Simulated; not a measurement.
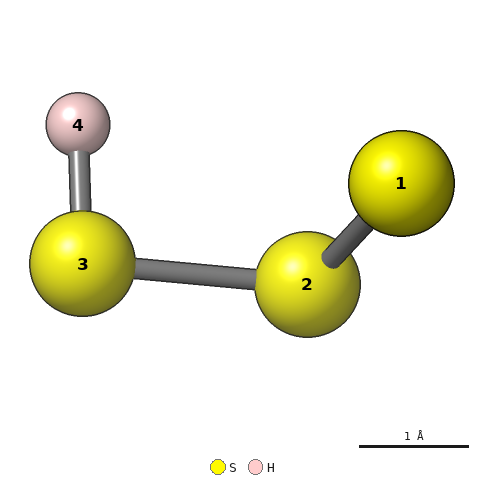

The view is orthographic, and the bar gives the scale. State: neutral, doublet. Computed geometry: PBE0-D4/def2-TZVP optimisation. No frequency run is at hand to confirm it as a minimum.

Write Cartesian coordinates in Å in the frame of the picture: x to the right, y up, z towards the viewer, origin at the mean of the atomic positions.

```xyz
4
HS3
S    1.70   0.28   1.13
S    0.83  -0.65  -0.33
S   -1.24  -0.46  -0.19
H   -1.28   0.82  -0.60
```

Cost: the PBE0-D4/def2-TZVP relaxation behind this (4 atoms in its input) needed 57 s (wall time) on 2 threads of Intel Xeon Platinum 8259CL. The host was shared, so the time is rough. The program was a development build.
